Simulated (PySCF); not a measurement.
# C₃H₇FOSi: core binding energies at several levels of theory, part 3 of 4

PySCF 2.14.0. Atoms count from 0.

**7. Core holes by ΔSCF: HF, X2C**

Job settings and geometry (Å):

```
{"job": {"kind": "xps", "xc": "HF"}, "charge": 0, "multiplicity": 1}
C      1.948118     0.242320    -0.647068
O      1.180719    -0.026931     0.495009
C     -0.138669     0.354355     0.357216
Si    -1.601920    -0.311770     1.329060
C     -1.097033    -0.472709    -0.477336
F     -1.697839     0.107563    -1.552332
H      1.561298    -0.283853    -1.540122
H      2.972288    -0.102238    -0.450180
H      1.973630     1.325437    -0.874091
H     -0.294535     1.433077     0.155108
H     -2.594918     0.699914     1.765893
H     -1.505829    -1.533843     2.164710
H     -0.697519    -1.470747    -0.716970
```

With the program's defaults for keys left out, this is: delta-SCF UKS HF, pcX-2 on the ionised atom, pcseg-1 elsewhere, spin-free X2C.

The program printed:

```text
ground state, core basis on atom 0 (C), 154 functions
  cycle   1  E = -581.33784257  |g| = 6.66e-01
  cycle   2  E = -581.42917666  |g| = 3.85e-01
  cycle   3  E = -581.45757148  |g| = 7.17e-02
  cycle   4  E = -581.45947564  |g| = 1.47e-02
  cycle   5  E = -581.45957088  |g| = 4.53e-03
  cycle   6  E = -581.45958285  |g| = 1.46e-03
  cycle   7  E = -581.45958455  |g| = 5.35e-04
  cycle   8  E = -581.45958473  |g| = 1.86e-04
  E(ground) = -581.45958473 Eh
hole in C 1s of atom 0
  cycle   1  E = -570.17831749  |g| = 1.48e+00
  cycle   2  E = -570.52410061  |g| = 7.78e-01
  cycle   3  E = -570.71700201  |g| = 1.22e-01
  cycle   4  E = -570.72305446  |g| = 3.52e-02
  cycle   5  E = -570.72387697  |g| = 1.90e-02
  cycle   6  E = -570.72447850  |g| = 1.15e-02
  cycle   7  E = -570.72484848  |g| = 5.08e-03
  cycle   8  E = -570.72491632  |g| = 2.09e-03
  cycle   9  E = -570.72492597  |g| = 9.52e-04
  cycle  10  E = -570.72492785  |g| = 4.84e-04
  E(ion) = -570.72492785 Eh   <S^2> = 0.7979   hole on atom = 1.000   binding energy = 292.105 eV
ground state, core basis on atom 1 (O), 154 functions
  cycle   1  E = -581.49180492  |g| = 3.66e-02
  cycle   2  E = -581.49191808  |g| = 7.68e-03
  cycle   3  E = -581.49192709  |g| = 4.33e-03
  cycle   4  E = -581.49193045  |g| = 4.31e-04
  E(ground) = -581.49193045 Eh
hole in O 1s of atom 1
  cycle   1  E = -560.90952521  |g| = 2.20e+00
  cycle   2  E = -561.40986768  |g| = 1.20e+00
  cycle   3  E = -561.72604322  |g| = 1.19e-01
  cycle   4  E = -561.73035252  |g| = 2.40e-02
  cycle   5  E = -561.73076392  |g| = 1.30e-02
  cycle   6  E = -561.73094410  |g| = 5.24e-03
  cycle   7  E = -561.73098274  |g| = 1.52e-03
  cycle   8  E = -561.73098591  |g| = 5.27e-04
  cycle   9  E = -561.73098628  |g| = 1.79e-04
  E(ion) = -561.73098628 Eh   <S^2> = 0.7705   hole on atom = 1.000   binding energy = 537.723 eV
ground state, core basis on atom 2 (C), 154 functions
  cycle   1  E = -581.46618670  |g| = 4.58e-02
  cycle   2  E = -581.46644657  |g| = 2.32e-02
  cycle   3  E = -581.46654105  |g| = 4.59e-03
  cycle   4  E = -581.46654597  |g| = 6.41e-04
  cycle   5  E = -581.46654619  |g| = 2.79e-04
  E(ground) = -581.46654619 Eh
hole in C 1s of atom 2
  cycle   1  E = -570.18112716  |g| = 1.50e+00
  cycle   2  E = -570.47919814  |g| = 9.10e-01
  cycle   3  E = -570.74964431  |g| = 1.34e-01
  cycle   4  E = -570.75730654  |g| = 3.68e-02
  cycle   5  E = -570.75819369  |g| = 1.93e-02
  cycle   6  E = -570.75878134  |g| = 1.17e-02
  cycle   7  E = -570.75914795  |g| = 5.41e-03
  cycle   8  E = -570.75922921  |g| = 1.88e-03
  cycle   9  E = -570.75923738  |g| = 6.08e-04
  cycle  10  E = -570.75923807  |g| = 2.75e-04
  E(ion) = -570.75923807 Eh   <S^2> = 0.8017   hole on atom = 1.000   binding energy = 291.361 eV
ground state, core basis on atom 3 (Si), 165 functions
  cycle   1  E = -581.52780276  |g| = 7.40e-02
  cycle   2  E = -581.52804463  |g| = 1.07e-02
  cycle   3  E = -581.52806570  |g| = 5.05e-03
  cycle   4  E = -581.52807228  |g| = 1.00e-03
  cycle   5  E = -581.52807281  |g| = 3.50e-04
  E(ground) = -581.52807281 Eh
hole in Si 1s of atom 3
  cycle   1  E = -512.57400088  |g| = 4.32e+00
  cycle   2  E = -513.51778735  |g| = 1.03e+00
  cycle   3  E = -513.62722084  |g| = 1.08e-01
  cycle   4  E = -513.63102089  |g| = 3.51e-02
  cycle   5  E = -513.63157471  |g| = 7.63e-03
  cycle   6  E = -513.63165402  |g| = 4.21e-03
  cycle   7  E = -513.63169241  |g| = 2.87e-03
  cycle   8  E = -513.63172311  |g| = 2.00e-03
  cycle   9  E = -513.63174362  |g| = 1.22e-03
  cycle  10  E = -513.63175420  |g| = 5.31e-04
  cycle  11  E = -513.63175559  |g| = 2.66e-04
  E(ion) = -513.63175559 Eh   <S^2> = 0.7600   hole on atom = 1.000   binding energy = 1847.553 eV
hole in Si 2p of atom 3
  cycle   1  E = -577.28464510  |g| = 1.21e+00
  cycle   2  E = -577.57306779  |g| = 4.17e-01
  cycle   3  E = -577.60762720  |g| = 4.42e-02
  cycle   4  E = -577.60860196  |g| = 2.10e-02
  cycle   5  E = -577.60887664  |g| = 7.28e-03
  cycle   6  E = -577.60896912  |g| = 4.06e-03
  cycle   7  E = -577.60900673  |g| = 2.33e-03
  cycle   8  E = -577.60902410  |g| = 1.39e-03
  cycle   9  E = -577.60903152  |g| = 8.36e-04
  cycle  10  E = -577.60903512  |g| = 5.29e-04
  cycle  11  E = -577.60903664  |g| = 3.23e-04
  E(ion) = -577.60903664 Eh   <S^2> = 0.7621   hole on atom = 1.002   binding energy = 106.642 eV
  2p3/2 = 106.453 eV   2p1/2 = 107.048 eV
ground state, core basis on atom 4 (C), 154 functions
  cycle   1  E = -581.46691663  |g| = 3.55e-02
  cycle   2  E = -581.46712126  |g| = 7.67e-03
  cycle   3  E = -581.46713647  |g| = 4.10e-03
  cycle   4  E = -581.46714050  |g| = 7.63e-04
  cycle   5  E = -581.46714087  |g| = 2.95e-04
  E(ground) = -581.46714087 Eh
hole in C 1s of atom 4
  cycle   1  E = -570.15896861  |g| = 1.50e+00
  cycle   2  E = -570.46334902  |g| = 9.03e-01
  cycle   3  E = -570.72338415  |g| = 1.48e-01
  cycle   4  E = -570.73186628  |g| = 4.74e-02
  cycle   5  E = -570.73302816  |g| = 1.95e-02
  cycle   6  E = -570.73368326  |g| = 1.17e-02
  cycle   7  E = -570.73405879  |g| = 5.77e-03
  cycle   8  E = -570.73414590  |g| = 2.60e-03
  cycle   9  E = -570.73416159  |g| = 1.15e-03
  cycle  10  E = -570.73416412  |g| = 6.52e-04
  cycle  11  E = -570.73416494  |g| = 3.53e-04
  E(ion) = -570.73416494 Eh   <S^2> = 0.8027   hole on atom = 1.000   binding energy = 292.059 eV
ground state, core basis on atom 5 (F), 154 functions
  cycle   1  E = -581.51367216  |g| = 4.03e-02
  cycle   2  E = -581.51378879  |g| = 1.06e-02
  cycle   3  E = -581.51380596  |g| = 5.47e-03
  cycle   4  E = -581.51381106  |g| = 7.34e-04
  cycle   5  E = -581.51381138  |g| = 2.41e-04
  E(ground) = -581.51381138 Eh
hole in F 1s of atom 5
  cycle   1  E = -555.20755889  |g| = 2.56e+00
  cycle   2  E = -555.87222619  |g| = 1.19e+00
  cycle   3  E = -556.10818331  |g| = 8.95e-02
  cycle   4  E = -556.11047809  |g| = 2.30e-02
  cycle   5  E = -556.11076180  |g| = 1.18e-02
  cycle   6  E = -556.11085912  |g| = 3.63e-03
  cycle   7  E = -556.11087111  |g| = 1.43e-03
  cycle   8  E = -556.11087326  |g| = 6.81e-04
  cycle   9  E = -556.11087427  |g| = 3.31e-04
  E(ion) = -556.11087427 Eh   <S^2> = 0.7624   hole on atom = 1.000   binding energy = 691.249 eV
```

It took 33 s on 1 thread of Arm Neoverse V1, shared host; peak memory 0.63 GiB.

The holes in one table. −ε is the ground-state orbital energy:

| hole | stands for | environment | ΔSCF (eV; 2p as the shell's mean) | −ε (eV) | ⟨S²⟩ |
| --- | --- | --- | --- | --- | --- |
| C1s on C0 | C0 | methyl carbon bonded to O | 292.10 | 307.0 | 0.798 |
| O1s on O1 | O1 | ether oxygen | 537.72 | 560.1 | 0.771 |
| C1s on C2 | C2 | three-membered-ring carbon | 291.36 | 307.1 | 0.802 |
| Si1s on Si3 | Si3 | silicon bonded to 2 C, 2 H, in a 3-membered ring | 1847.55 | 1876.3 | 0.760 |
| Si2p on Si3 | Si3 | silicon bonded to 2 C, 2 H, in a 3-membered ring | 106.65 | 115.5 | 0.762 |
| C1s on C4 | C4 | three-membered-ring carbon bearing a halogen | 292.06 | 307.7 | 0.803 |
| F1s on F5 | F5 | fluorine on an sp3 carbon | 691.25 | 715.8 | 0.762 |

With the spin-orbit splitting: Si3 2p3/2 106.45, 2p1/2 107.05 eV. The table gives each 2p level as the mean over the whole 2p shell (two parts 2p3/2, one part 2p1/2), which differs a little from the single hole in the log.

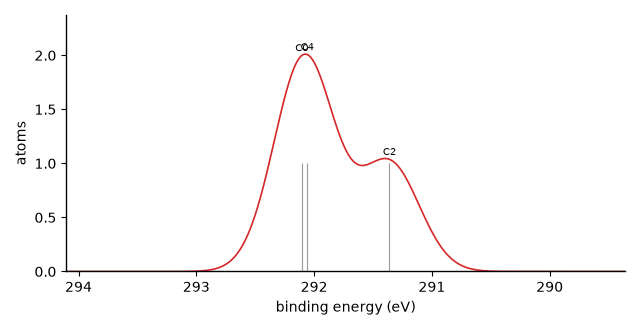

The C1s photoelectron lines, weighted by the number of atoms. Lines are broadened to a width of 0.60 eV (Gaussian).

**8. Core-electron binding energies: SCAN, X2C**

Settings changed since step 7:

```diff
@@ -1,2 +1,2 @@
-{"job": {"kind": "xps", "xc": "HF"}, "charge": 0, "multiplicity": 1}
+{"job": {"kind": "xps", "basis": "pcX-1"}, "charge": 0, "multiplicity": 1}
 C      1.948118     0.242320    -0.647068
```

Method: delta-SCF UKS SCAN, pcX-1 on the ionised atom, pcseg-1 elsewhere, spin-free X2C.

The program printed:

```text
ground state, core basis on atom 0 (C), 133 functions
  cycle   1  E = -583.47442675  |g| = 6.07e-01
  cycle   2  E = -583.32075835  |g| = 1.05e+00
  cycle   3  E = -583.54708157  |g| = 8.77e-02
  cycle   4  E = -583.54849532  |g| = 3.77e-02
  cycle   5  E = -583.54873910  |g| = 1.48e-02
  cycle   6  E = -583.54878198  |g| = 3.73e-03
  cycle   7  E = -583.54878492  |g| = 1.00e-03
  cycle   8  E = -583.54878390  |g| = 2.83e-04
  E(ground) = -583.58592124 Eh
hole in C 1s of atom 0
  cycle   1  E = -572.26148472  |g| = 1.50e+00
  cycle   2  E = -570.21934905  |g| = 2.35e+00
  cycle   3  E = -572.55434188  |g| = 7.58e-01
  cycle   4  E = -572.74650856  |g| = 4.13e-01
  cycle   5  E = -572.80738386  |g| = 1.19e-01
  cycle   6  E = -572.81251019  |g| = 3.15e-02
  cycle   7  E = -572.81295844  |g| = 1.09e-02
  cycle   8  E = -572.81302397  |g| = 4.44e-03
  cycle   9  E = -572.81303996  |g| = 1.85e-03
  cycle  10  E = -572.81304313  |g| = 1.44e-03
  cycle  11  E = -572.81304330  |g| = 3.97e-04
  E(ion) = -572.84937867 Eh   <S^2> = 0.7736   hole on atom = 1.000   binding energy = 292.156 eV
ground state, core basis on atom 1 (O), 133 functions
  cycle   1  E = -583.54974562  |g| = 4.03e-02
  cycle   2  E = -583.54953123  |g| = 4.54e-02
  cycle   3  E = -583.55006397  |g| = 4.14e-03
  cycle   4  E = -583.55006699  |g| = 1.98e-03
  cycle   5  E = -583.55006593  |g| = 5.23e-04
  cycle   6  E = -583.55006720  |g| = 8.06e-05
  E(ground) = -583.58561362 Eh
hole in O 1s of atom 1
  cycle   1  E = -562.94222352  |g| = 2.22e+00
  cycle   2  E = -561.84074203  |g| = 2.49e+00
  cycle   3  E = -563.53676391  |g| = 6.96e-01
  cycle   4  E = -563.68558527  |g| = 4.04e-01
  cycle   5  E = -563.75344677  |g| = 1.04e-01
  cycle   6  E = -563.75641615  |g| = 4.56e-02
  cycle   7  E = -563.75721810  |g| = 8.56e-03
  cycle   8  E = -563.75724782  |g| = 2.39e-03
  cycle   9  E = -563.75725124  |g| = 6.57e-04
  cycle  10  E = -563.75725111  |g| = 4.05e-04
  E(ion) = -563.79407082 Eh   <S^2> = 0.7623   hole on atom = 1.000   binding energy = 538.555 eV
ground state, core basis on atom 2 (C), 133 functions
  cycle   1  E = -583.54898125  |g| = 3.30e-02
  cycle   2  E = -583.54863722  |g| = 4.73e-02
  cycle   3  E = -583.54917103  |g| = 6.41e-03
  cycle   4  E = -583.54918159  |g| = 3.76e-03
  cycle   5  E = -583.54918454  |g| = 6.49e-04
  cycle   6  E = -583.54918566  |g| = 1.15e-04
  E(ground) = -583.58637851 Eh
hole in C 1s of atom 2
  cycle   1  E = -572.25266360  |g| = 1.52e+00
  cycle   2  E = -570.98558185  |g| = 2.21e+00
  cycle   3  E = -572.76147006  |g| = 4.27e-01
  cycle   4  E = -572.80526040  |g| = 2.87e-01
  cycle   5  E = -572.83028623  |g| = 7.85e-02
  cycle   6  E = -572.83248398  |g| = 1.49e-02
  cycle   7  E = -572.83259417  |g| = 5.63e-03
  cycle   8  E = -572.83262032  |g| = 2.53e-03
  cycle   9  E = -572.83262605  |g| = 1.70e-03
  cycle  10  E = -572.83262772  |g| = 6.66e-04
  cycle  11  E = -572.83262779  |g| = 2.86e-04
  E(ion) = -572.86875244 Eh   <S^2> = 0.7756   hole on atom = 1.000   binding energy = 291.641 eV
ground state, core basis on atom 3 (Si), 145 functions
  cycle   1  E = -583.64543725  |g| = 1.81e-01
  cycle   2  E = -583.64495223  |g| = 5.89e-02
  cycle   3  E = -583.64428122  |g| = 7.40e-02
  cycle   4  E = -583.64582331  |g| = 8.54e-03
  cycle   5  E = -583.64582971  |g| = 3.59e-03
  cycle   6  E = -583.64583309  |g| = 2.42e-04
  E(ground) = -583.64187862 Eh
hole in Si 1s of atom 3
  cycle   1  E = -514.71006264  |g| = 4.35e+00
  cycle   2  E = -514.35410930  |g| = 2.30e+00
  cycle   3  E = -514.91088649  |g| = 1.23e+00
  cycle   4  E = -515.71743358  |g| = 3.80e-01
  cycle   5  E = -515.76185215  |g| = 1.63e-01
  cycle   6  E = -515.77302713  |g| = 4.32e-02
  cycle   7  E = -515.77362789  |g| = 2.40e-02
  cycle   8  E = -515.77390087  |g| = 5.53e-03
  cycle   9  E = -515.77391792  |g| = 1.69e-03
  cycle  10  E = -515.77391876  |g| = 5.43e-04
  cycle  11  E = -515.77391874  |g| = 3.62e-04
  E(ion) = -515.77845736 Eh   <S^2> = 0.7531   hole on atom = 1.000   binding energy = 1846.658 eV
hole in Si 2p of atom 3
  cycle   1  E = -579.36467473  |g| = 1.23e+00
  cycle   2  E = -578.96471264  |g| = 1.28e+00
  cycle   3  E = -579.54332139  |g| = 5.34e-01
  cycle   4  E = -579.68443216  |g| = 1.23e-01
  cycle   5  E = -579.68853958  |g| = 5.66e-02
  cycle   6  E = -579.69012199  |g| = 2.07e-02
  cycle   7  E = -579.69029144  |g| = 5.41e-03
  cycle   8  E = -579.69030106  |g| = 2.38e-03
  cycle   9  E = -579.69030301  |g| = 4.54e-04
  E(ion) = -579.69769337 Eh   <S^2> = 0.7518   hole on atom = 1.002   binding energy = 107.327 eV
  2p3/2 = 107.090 eV   2p1/2 = 107.710 eV
ground state, core basis on atom 4 (C), 133 functions
  cycle   1  E = -583.54858101  |g| = 4.85e-02
  cycle   2  E = -583.54783701  |g| = 6.79e-02
  cycle   3  E = -583.54917059  |g| = 1.14e-02
  cycle   4  E = -583.54920214  |g| = 3.94e-03
  cycle   5  E = -583.54920387  |g| = 1.69e-03
  cycle   6  E = -583.54920721  |g| = 2.31e-04
  E(ground) = -583.58630862 Eh
hole in C 1s of atom 4
  cycle   1  E = -572.23281267  |g| = 1.51e+00
  cycle   2  E = -568.62886512  |g| = 2.84e+00
  cycle   3  E = -572.36520231  |g| = 1.04e+00
  cycle   4  E = -572.73635378  |g| = 4.39e-01
  cycle   5  E = -572.80074846  |g| = 1.55e-01
  cycle   6  E = -572.80734593  |g| = 7.21e-02
  cycle   7  E = -572.80932329  |g| = 1.38e-02
  cycle   8  E = -572.80939404  |g| = 5.80e-03
  cycle   9  E = -572.80941341  |g| = 1.72e-03
  cycle  10  E = -572.80941524  |g| = 6.83e-04
  cycle  11  E = -572.80941636  |g| = 3.61e-04
  E(ion) = -572.84660303 Eh   <S^2> = 0.7730   hole on atom = 1.000   binding energy = 292.242 eV
ground state, core basis on atom 5 (F), 133 functions
  cycle   1  E = -583.54550846  |g| = 4.45e-02
  cycle   2  E = -583.54503903  |g| = 5.27e-02
  cycle   3  E = -583.54574821  |g| = 1.31e-02
  cycle   4  E = -583.54579176  |g| = 5.43e-03
  cycle   5  E = -583.54579826  |g| = 7.00e-04
  cycle   6  E = -583.54579713  |g| = 1.51e-04
  E(ground) = -583.58518206 Eh
hole in F 1s of atom 5
  cycle   1  E = -557.21352792  |g| = 2.57e+00
  cycle   2  E = -556.42140638  |g| = 2.42e+00
  cycle   3  E = -557.66404743  |g| = 9.28e-01
  cycle   4  E = -558.00712527  |g| = 4.66e-01
  cycle   5  E = -558.09312510  |g| = 1.22e-01
  cycle   6  E = -558.09698852  |g| = 6.31e-02
  cycle   7  E = -558.09877076  |g| = 6.27e-03
  cycle   8  E = -558.09878900  |g| = 2.84e-03
  cycle   9  E = -558.09879214  |g| = 7.22e-04
  cycle  10  E = -558.09879402  |g| = 3.25e-04
  E(ion) = -558.14372970 Eh   <S^2> = 0.7574   hole on atom = 1.000   binding energy = 692.297 eV
```

It took 38 s on 1 thread of Arm Neoverse V1, shared host; peak memory 0.54 GiB.

Binding energies by hole, beside the orbital energy of the ground state; the difference holds orbital relaxation and, for a density functional, its self-interaction error:

| hole | stands for | environment | ΔSCF (eV; 2p as the shell's mean) | −ε (eV) | ⟨S²⟩ |
| --- | --- | --- | --- | --- | --- |
| C1s on C0 | C0 | methyl carbon bonded to O | 292.16 | 274.8 | 0.774 |
| O1s on O1 | O1 | ether oxygen | 538.56 | 516.7 | 0.762 |
| C1s on C2 | C2 | three-membered-ring carbon | 291.64 | 275.0 | 0.776 |
| Si1s on Si3 | Si3 | silicon bonded to 2 C, 2 H, in a 3-membered ring | 1846.66 | 1793.6 | 0.753 |
| Si2p on Si3 | Si3 | silicon bonded to 2 C, 2 H, in a 3-membered ring | 107.30 | 96.6 | 0.752 |
| C1s on C4 | C4 | three-membered-ring carbon bearing a halogen | 292.24 | 275.6 | 0.773 |
| F1s on F5 | F5 | fluorine on an sp3 carbon | 692.30 | 666.0 | 0.757 |

With the spin-orbit splitting: Si3 2p3/2 107.09, 2p1/2 107.71 eV. The table gives each 2p level as the mean over the whole 2p shell (two parts 2p3/2, one part 2p1/2), which differs a little from the single hole in the log.

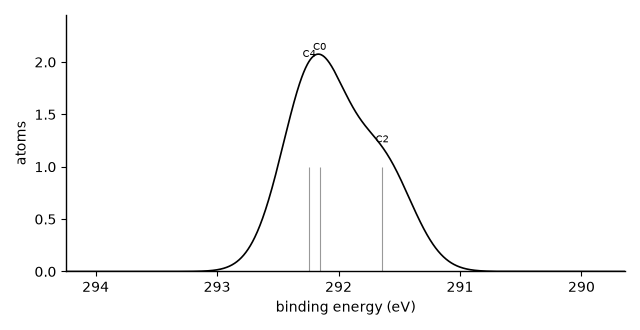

The C1s photoelectron lines, weighted by the number of atoms. Lines are broadened to a width of 0.60 eV (Gaussian).

(Continued in part 4 of 4.)
